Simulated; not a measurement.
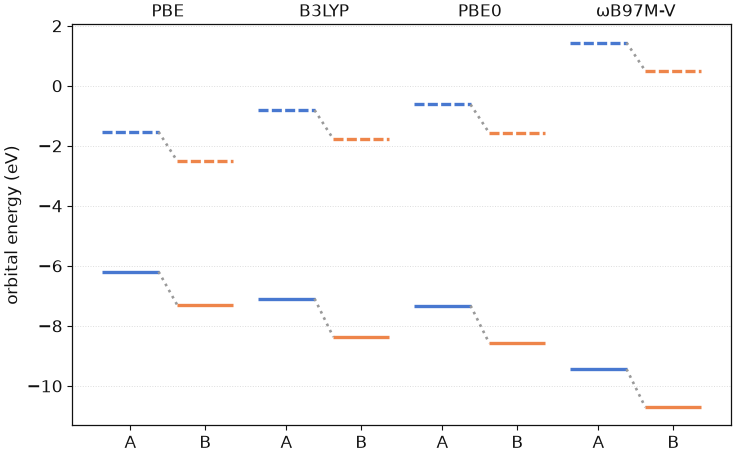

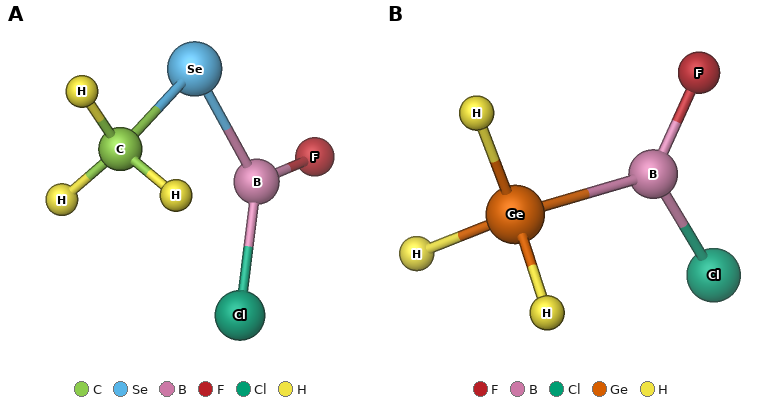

One change: A, CH₃BClFSe (SMILES C[Se]B(F)Cl), becomes B, BGeH₃ClF (SMILES F[B](Cl)[GeH3]). CH₃Se (bound through Se) on B is replaced by GeH₃. HOMO (solid) and LUMO (dashed) computed in def2-TZVPP at PBE0-D4/def2-TZVP geometries, both minima by their frequencies, gas phase. Empty levels above zero depend strongly on the basis.

Q: What does the change do to HOMO and LUMO?

A: PBE: the HOMO falls by 1.12 eV, the LUMO falls by 0.98 eV, and the separation goes from 4.66 to 4.80 eV. B3LYP: the HOMO falls by 1.28 eV, the LUMO falls by 0.96 eV, and the separation goes from 6.28 to 6.59 eV. PBE0: the HOMO falls by 1.26 eV, the LUMO falls by 0.95 eV, and the separation goes from 6.70 to 7.01 eV. ωB97M-V: the HOMO falls by 1.27 eV, the LUMO falls by 0.94 eV, and the separation goes from 10.88 to 11.21 eV.

Q: Do the functionals agree on the effect?

A: They agree on the direction for both levels; the HOMO shift lies between −1.28 and −1.12 eV and the LUMO shift between −0.98 and −0.94 eV, while the separations themselves differ by up to 6.4 eV between functionals.

Known limits of this run: one conformer of each flexible molecule.
